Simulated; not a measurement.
# Calculations on BH$_{3}$OF$_{2}$

Part 1: Relaxation

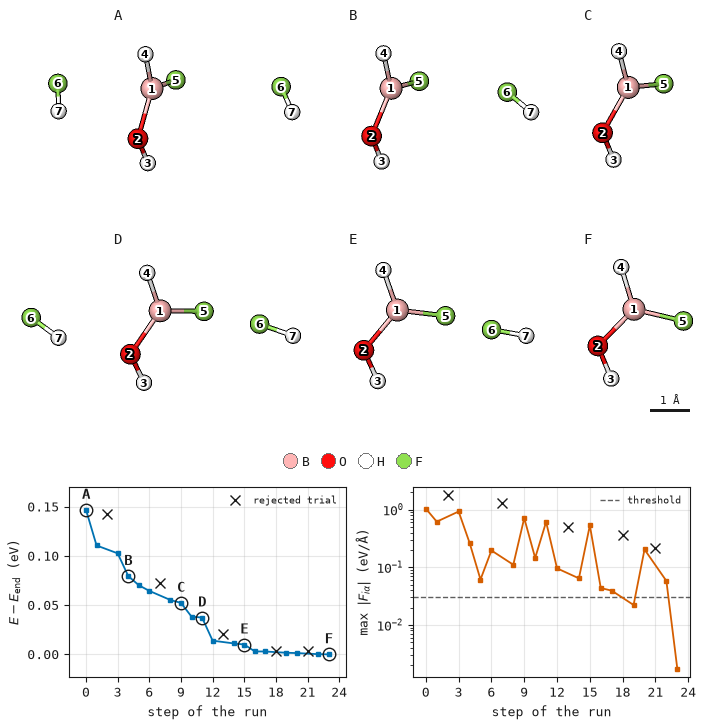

Frames of a relaxation of BH₃OF₂, marked on the history of the run. Style: ball-and-stick. Shown face on.

The run was meant to prepare an end point of a later path (reaction) calculation, from a guessed geometry; whether the relaxed structure still is that end point isn't judged here.

The calculation used an electronic-structure code, RHF/def2-SVP. (no spin polarisation; force threshold 0.03 eV/Å; at most 50 steps)

Describe the path.

Answer. After 18 accepted moves (23 points after the start) the energy has fallen by 0.147 eV. Largest force component: 1 eV/Å at the start, 0.0017 eV/Å at the end. The line search rejected the trial steps at points 2, 7, 13, 18, 21 of the run, counted from 0. The forces were under the threshold at step 19 (counted from 0), but the run went on from there. F5 moves most after the best rigid fit: 1.40 Å. Largest moves by element: F 1.40 Å, O 0.81 Å, H 0.57 Å, B 0.33 Å. Among the contacts that change: B1–O2 1.374 → 1.347 Å. Among the angles between lasting bonds that change: B1–O2–H3 112.8° → 115.1°. From step 0 to 4: F6 moves most (0.31 Å), energy −0.067 eV. From step 4 to 9: F atoms move most (0.28 Å), energy −0.027 eV. From step 9 to 11: F5 moves most (0.35 Å), energy −0.015 eV. From step 11 to 15: F5 moves most (0.32 Å), energy −0.027 eV. From step 15 to 23: F5 moves most (0.29 Å), energy −0.010 eV.

Limits of the set-up: the start holds two separate molecules, 2.2 Å apart at their closest, whose relative position is a soft coordinate and is computed without a dispersion correction; Hartree-Fock leaves out electron correlation.

Part 2: Relaxation

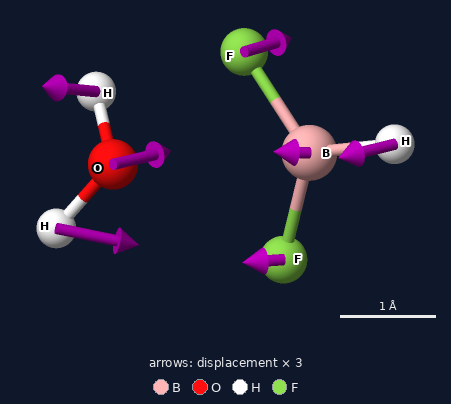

A relaxation of BH₃OF₂. The starting structure is drawn; purple arrows show the displacements, 3 times their true length. The two geometries are superimposed by the best rigid fit.

A ball-and-stick model, seen at a tilt.

The run was meant to prepare an end point of a later path (reaction) calculation, from a guessed geometry; whether the relaxed structure still is that end point isn't judged here.

Computed with RHF/def2-SVP.

The input:
```yaml
crystal:
  periodic: [false, false, false]
  atoms:
    - { symbol: B, position_ang: [0.06888, 0.412596, -0.459463] }
    - { symbol: O, position_ang: [-0.046378, -0.07067, 2.098949] }
    - { symbol: H, position_ang: [-0.930427, -0.307638, 2.344537] }
    - { symbol: H, position_ang: [1.065534, -0.14857, -0.773648] }
    - { symbol: F, position_ang: [-1.111266, -0.090153, -0.71033] }
    - { symbol: F, position_ang: [0.103897, 1.629834, 0.045273] }
    - { symbol: H, position_ang: [-0.049239, 0.896801, 2.037782] }
basis:
  gaussian: { orbitals: def2-SVP }
hamiltonian:
  xc: hf
relax:
  f_tol: 0.03
  max_steps: 50
```

Launched with:
```bash
dft run input.yaml --threads 1 --pin off --max-ram 2048MiB --backend cpu --events-out ev --progress --plain --runs-dir out
```

Q: What happened in the run?

A: H3 moves most after the best rigid fit: 0.31 Å. By element the largest moves are H 0.31 Å, O 0.29 Å, F 0.25 Å, B 0.14 Å. Near-neighbour distances that change, for instance: B1–O2 2.606 → 2.188 Å, O2–H7 0.969 → 0.947 Å, B1–F5 1.307 → 1.321 Å. After 8 accepted moves (9 points after the start) the energy has fallen by 0.119 eV. Largest force component: 1.3 eV/Å at the start, 0.0085 eV/Å at the end. The line search rejected the trial step at point 1 of the run, counted from 0. Cost: 9.6 s on 1 thread of Arm Neoverse V2, on a shared host, peak memory 0.12 GiB.

Limits of the set-up: Hartree-Fock leaves out electron correlation.

Part 3: Path

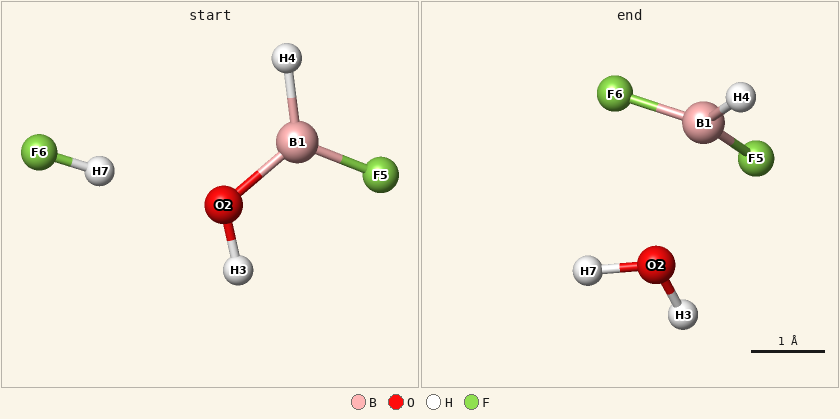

The two relaxed end points of a path for BH$_{3}$OF$_{2}$. A ball-and-stick model, seen at a tilt.

Computed with an electronic-structure code, RHF/def2-SVP.

Set-up: 5 movable images; climbing image; force threshold 0.05 eV/Å; iteration limit 60.

Start:
```xyz
7

B    -0.1819   -0.4806   -0.0871
O    -0.4340    0.1980    1.0483
H    -1.0767   -0.2004    1.6208
H     0.6089   -0.0676   -0.8729
F    -0.8254   -1.6066   -0.3098
F     0.6916    2.6426    1.6859
H     0.3185    1.8367    1.4980
```

End:
```xyz
7

B     0.0919    0.3230   -0.3178
O    -0.0937    0.1601    1.8565
H    -0.9038   -0.2752    2.0846
H     1.1181   -0.2681   -0.4138
F    -1.0566   -0.2833   -0.5575
F     0.0761    1.6435   -0.3170
H    -0.1311    1.0222    2.2479
```

Q: What barrier does the band find between them, and by what path?

A: The highest point, image 4, lies 30.4 kcal/mol above the start and 34.8 kcal/mol above the end; the end is at −4.4 kcal/mol relative to the start. Breaking: B1–O2 (1.35 → 1.49 at the top → 2.19 Å), F6–H7 (0.91 → 1.12 at the top → 2.65 Å). Forming: B1–F6 (3.70 → 1.65 at the top → 1.32 Å), O2–H7 (1.86 → 1.22 at the top → 0.95 Å). The band converged in 19 iterations. The largest component of the band force went from 22 to 0.042 eV/Å. The climbing image converged on the top of the path. Its vibrational analysis gives one imaginary mode (1575i cm⁻¹), as a transition state must have.

Energies of the converged images:

```tsv
image	path (Å)	E (kcal/mol)
0	0.00	0.0
1	0.79	0.4
2	1.58	1.3
3	2.37	4.7
4	3.16	30.4
5	3.83	-0.8
6	4.50	-4.4
```

The geometry at the top of the path:

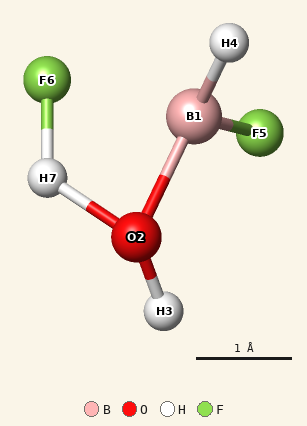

Limits of the set-up: Hartree-Fock leaves out electron correlation.

The run took 62 s on 1 thread of Arm Neoverse V2 (shared host), peak memory 0.12 GiB.
